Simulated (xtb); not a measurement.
# C3H9AlBN (SMILES B[N]([AlH2])C(=C)C) at GFN2-xTB

Aim: the vertical singlet–triplet gap of C3H9AlBN at GFN2-xTB, from 2 runs. 

The calculation is run with xtb 6.7.1.

18 further runs of the same task are left out: 18 set aside as unsound or not needed.

**1. The molecule**

The species is C3H9AlBN (15 atoms), meant as a singlet with charge 0. As SMILES, `B[N]([AlH2])C(=C)C`. Geometry: a GFN2-xTB relaxation, a rough one for these elements and not checked as a minimum. This is one conformer, not always the lowest.

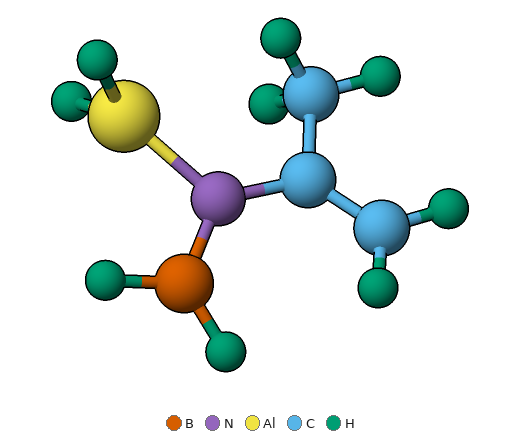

Viewed from a chosen angle; boron orange, nitrogen purple, aluminium yellow, carbon blue, hydrogen teal.

**2. Energy and forces at GFN2-xTB**

start.xyz

```xyz
15

B      0.98979000    -1.75966000     0.23011000
N      0.52704000    -0.44038000     0.09036000
Al     1.79316000     0.70892000     0.75284000
C     -0.73676000    -0.03438000    -0.37003000
C     -1.54759000    -0.75761000    -1.13189000
C     -1.04813000     1.36768000     0.06743000
H      2.11350000    -1.82193000     0.63162000
H      0.35389000    -2.71896000     0.02209000
H      1.71372000     1.19225000     2.21404000
H      2.93028000     1.21965000    -0.15164000
H     -2.49706000    -0.37215000    -1.45791000
H     -1.29049000    -1.75010000    -1.45251000
H     -1.06830000     1.41433000     1.15954000
H     -0.23830000     2.02753000    -0.27504000
H     -1.99472000     1.72481000    -0.32901000
```

Run with:

```sh
xtb start.xyz --chrg 0 --grad | tee xtb.out
```

What it wrote:

```text
* xtb version 6.7.1
[...]
          :  # basis functions                  39          :
[...]
          :  # electrons                        32          :
[...]
          :  Hamiltonian                  GFN2-xTB          :
[...]
          :  net charge                          0          :
          :  unpaired electrons                  0          :
[...]
   *** convergence criteria satisfied after 14 iterations ***
[...]
         ::                     SUMMARY                     ::
         :::::::::::::::::::::::::::::::::::::::::::::::::::::
         :: total energy             -16.270539033212 Eh    ::
         :: gradient norm              0.000311993128 Eh/a0 ::
         :: HOMO-LUMO gap              4.098426772346 eV    ::
         ::.................................................::
         :: SCC energy               -16.505485200884 Eh    ::
         :: -> isotropic ES            0.055091085530 Eh    ::
         :: -> anisotropic ES          0.010244145342 Eh    ::
         :: -> anisotropic XC          0.003242735369 Eh    ::
         :: -> dispersion             -0.010121277166 Eh    ::
         :: repulsion energy           0.234946167672 Eh    ::
         :: add. restraining           0.000000000000 Eh    ::
         :: total charge              -0.000000000000 e     ::
         :::::::::::::::::::::::::::::::::::::::::::::::::::::
[...]
        16        2.0000           -0.3781175             -10.2891 (HOMO)
        17                         -0.2275031              -6.1907 (LUMO)
[...]
     #   Z          covCN         q      C6AA      α(0)
     1   5 B        3.003     0.266    17.299     6.938
     2   7 N        2.542    -0.259    26.747     7.681
     3  13 Al       2.908     0.400    92.694    19.621
     4   6 C        2.926     0.078    26.263     8.404
     5   6 C        2.841    -0.129    31.276     9.165
     6   6 C        3.776    -0.106    22.547     6.765
     7   1 H        0.929    -0.113     6.027     3.839
     8   1 H        0.939    -0.092     5.283     3.594
     9   1 H        0.882    -0.152     7.809     4.374
    10   1 H        0.883    -0.146     7.491     4.284
    11   1 H        0.926     0.040     2.454     2.450
    12   1 H        0.926     0.047     2.360     2.403
    13   1 H        0.924     0.062     2.172     2.305
    14   1 H        0.923     0.043     2.407     2.426
[...]
     #   Z sym  total        # sym  WBO       # sym  WBO       # sym  WBO
 ---------------------------------------------------------------------------
     1   5 B    3.388 --     2 N    1.308     8 H    0.965     7 H    0.874
                             3 Al   0.156
     2   7 N    3.523 --     1 B    1.308     4 C    1.072     3 Al   0.998
     3  13 Al   3.220 --     2 N    0.998    10 H    0.895     9 H    0.893
                             1 B    0.156
     4   6 C    3.974 --     5 C    1.850     2 N    1.072     6 C    1.012
     5   6 C    3.983 --     4 C    1.850    11 H    0.975    12 H    0.973
     6   6 C    3.996 --     4 C    1.012    15 H    0.979    13 H    0.953
                            14 H    0.937
     7   1 H    0.987 --     1 B    0.874
     8   1 H    0.992 --     1 B    0.965
     9   1 H    0.977 --     3 Al   0.893
    10   1 H    0.979 --     3 Al   0.895
[...]
molecular dipole:
                 x           y           z       tot (Debye)
 q only:       -0.407       0.303      -0.044
   full:       -0.380       0.367      -0.026       1.345
molecular quadrupole (traceless):
[...]
          | TOTAL ENERGY              -16.270539033212 Eh   |
          | GRADIENT NORM               0.000311993128 Eh/α |
          | HOMO-LUMO GAP               4.098426772346 eV   |
           -------------------------------------------------
[...]
```

Standard error:

```text
normal termination of xtb
```

Wall time 0.033 s (1 thread of Intel Xeon Platinum 8488C (Sapphire Rapids), shared host).

**3. The triplet, same level**

xtb.inp

```
$chrg 0
$spin 2
$end
```

geom.xyz

```xyz
15
start
B      0.989790    -1.759660     0.230110
N      0.527040    -0.440380     0.090360
Al     1.793160     0.708920     0.752840
C     -0.736760    -0.034380    -0.370030
C     -1.547590    -0.757610    -1.131890
C     -1.048130     1.367680     0.067430
H      2.113500    -1.821930     0.631620
H      0.353890    -2.718960     0.022090
H      1.713720     1.192250     2.214040
H      2.930280     1.219650    -0.151640
H     -2.497060    -0.372150    -1.457910
H     -1.290490    -1.750100    -1.452510
H     -1.068300     1.414330     1.159540
H     -0.238300     2.027530    -0.275040
H     -1.994720     1.724810    -0.329010
```

Run with:

```sh
xtb --gfn2 --grad --input xtb.inp -- geom.xyz > xtb.out
```

What it wrote (excerpt; [...] marks lines left out):

```text
* xtb version 6.7.1
[...]
          :  # basis functions                  39          :
[...]
          :  # electrons                        32          :
[...]
          :  Hamiltonian                  GFN2-xTB          :
[...]
          :  net charge                          0          :
          :  unpaired electrons                  2          :
[...]
   *** convergence criteria satisfied after 41 iterations ***
[...]
         ::                     SUMMARY                     ::
         :::::::::::::::::::::::::::::::::::::::::::::::::::::
         :: total energy             -16.108401096726 Eh    ::
         :: gradient norm              0.217184825430 Eh/a0 ::
         :: HOMO-LUMO gap              0.427754423492 eV    ::
         ::.................................................::
         :: SCC energy               -16.343347264398 Eh    ::
         :: -> isotropic ES            0.053705556977 Eh    ::
         :: -> anisotropic ES          0.008608677648 Eh    ::
         :: -> anisotropic XC          0.005004475225 Eh    ::
         :: -> dispersion             -0.010053564421 Eh    ::
         :: repulsion energy           0.234946167672 Eh    ::
         :: add. restraining           0.000000000000 Eh    ::
         :: total charge               0.000000000001 e     ::
         :::::::::::::::::::::::::::::::::::::::::::::::::::::
[...]
        17        0.9997           -0.2190032              -5.9594 (HOMO)
        18        0.0003           -0.2032835              -5.5316 (LUMO)
[...]
molecular dipole:
                 x           y           z       tot (Debye)
 q only:       -0.616       0.334      -0.165
   full:       -0.645       0.485      -0.226       2.131
molecular quadrupole (traceless):
[...]
          | TOTAL ENERGY              -16.108401096726 Eh   |
          | GRADIENT NORM               0.217184825430 Eh/α |
          | HOMO-LUMO GAP               0.427754423492 eV   |
           -------------------------------------------------
[...]
```

Standard error:

```text
normal termination of xtb
```

Wall time 0.041 s (1 thread of Intel Xeon Platinum 8488C (Sapphire Rapids), shared host).

**4. Outcome**

Level: GFN2-xTB.

| quantity | value |
| --- | --- |
| singlet: total energy | -16.27054 Eh |
| singlet: dipole moment | 1.34 D |
| singlet: HOMO energy | -10.29 eV |
| singlet: LUMO energy | -6.19 eV |
| singlet: HOMO–LUMO gap | 4.10 eV |
| singlet: dispersion energy | -26.57 kJ/mol |
| singlet: largest force on an atom | 0.006 eV/Å |
| singlet: mean polarisability (D4 model) | 86.6 bohr³ |
| triplet: total energy | -16.10840 Eh |
| triplet: dipole moment | 2.13 D |
| triplet: HOMO energy (partly filled) | -5.96 eV |
| triplet: LUMO energy | -5.53 eV |
| triplet: dispersion energy | -26.40 kJ/mol |
| triplet: largest force on an atom | 8.109 eV/Å |
| triplet: mean polarisability (D4 model) | 86.4 bohr³ |
| vertical energy of the triplet above the singlet | 4.412 eV |

What this shows: The method runs without spin polarisation, so open shells lack the exchange term that lowers high spin: such gaps come out too high and can have the wrong sign. At this shape the triplet lies 4.41 eV (102 kcal/mol) above the singlet. Mulliken charges (singlet) run from -0.26 on N2 to +0.40 on Al3.
